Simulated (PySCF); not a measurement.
## Electronic structure of C$_{2}$H$_{9}$OSi$_{4}$ (SMILES C=C[Si]1([O])[SiH2][SiH2][SiH2]1) (doublet) in real space

Input file:

```
{"job": {"kind": "epr", "basis": "pcH-1"}, "charge": 0, "multiplicity": 2}
C     -2.286034    -0.430839     0.465104
C     -2.027505     0.011312    -0.755518
Si    -0.296354     0.434611    -1.396436
O     -0.113858     0.938079    -2.818987
Si     1.107320    -1.426171    -0.668992
Si     1.884193    -0.170114     1.180585
Si     0.725648     1.738655     0.397267
H     -3.283365    -0.664877     0.808841
H     -1.500739    -0.584178     1.195171
H     -2.852766     0.145406    -1.443285
H      0.388605    -2.693740    -0.446703
H      2.129906    -1.843171    -1.637808
H      3.337837    -0.065595     1.384921
H      1.444715    -0.668237     2.497213
H      1.564794     2.857139    -0.053372
H     -0.229994     2.430665     1.280588
```

Command:

```sh
OMP_NUM_THREADS=1 python probes_run.py task.json out
```

Geometry: GFN2-xTB.

All numbers below come from UKS B3LYP, pcH-1 on C H O Si, non-relativistic, mean-field spin-orbit, GIAO (PySCF).

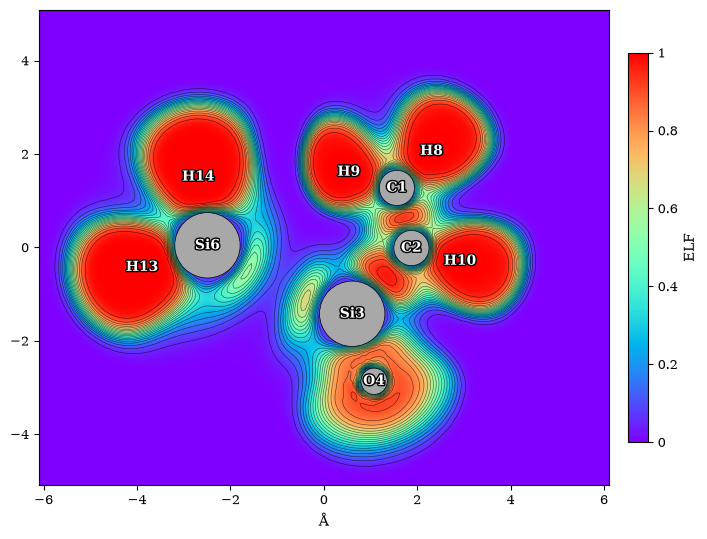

Figure 1. Electron localisation function on the plane of atoms H8, C1 and H9. Grey discs cover the atomic cores.

Question: Read the bonding off the picture.

Answer:
- The plane passes through C, Si, O and H nuclei.
- C–C (1.32 Å): the ELF peaks at about 0.95 between the atoms; a short, multiple covalent bond.
- Si–O (1.52 Å): the ELF peaks at about 0.85 between the atoms (a short, strongly polar bond).
- C–Si (1.89 Å): the ELF peaks at about 0.95 between the atoms (a covalent bond).
- C–H (1.08 Å): the ELF climbs to about 1 towards the hydrogen, as it does in any bond to H (an ordinary covalent bond to hydrogen).
- Si–H (1.47 Å): the ELF climbs to about 1 towards the hydrogen.
- The ELF also peaks beside O4, away from the bonds: non-bonding electrons, paired or unpaired.

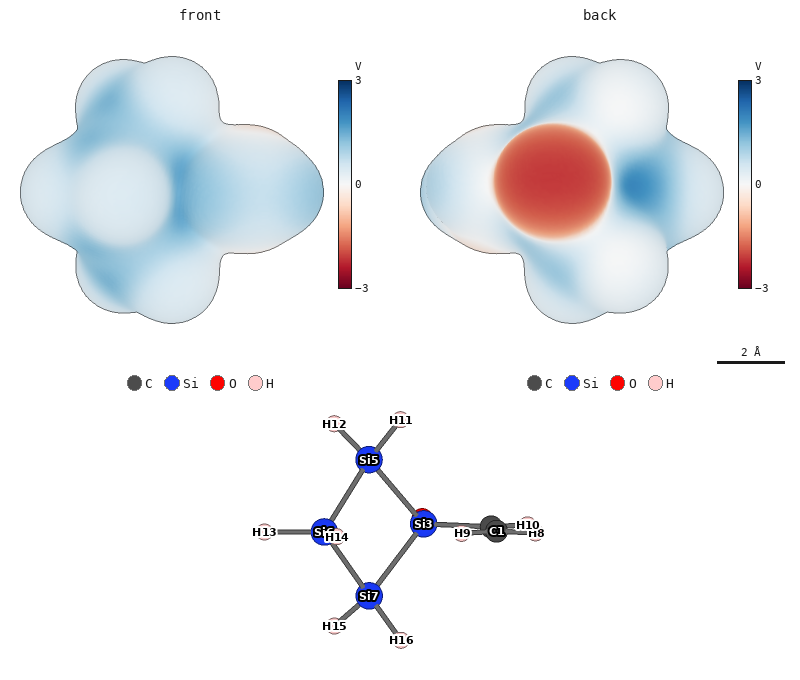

Figure 2. The electrostatic potential painted on the density surface at 0.002 e/bohr³, seen from the front and from behind; the colour scale runs from red (negative) to blue (positive). The bare structure is drawn below in the same view.

Question: Describe the electrostatic potential map.

Answer: The most negative region (about −2.1 V) lies over O4, the most positive (about +1.7 V) over Si5, Si6 and Si7. O4 is a likely acceptor of a hydrogen bond.

Run time: the PySCF run behind this (16 atoms in its input) took 92 s (wall time) on one thread of Intel Xeon 6975P-C, with a peak memory of 1.1 GiB. The host was shared, so the time is rough.
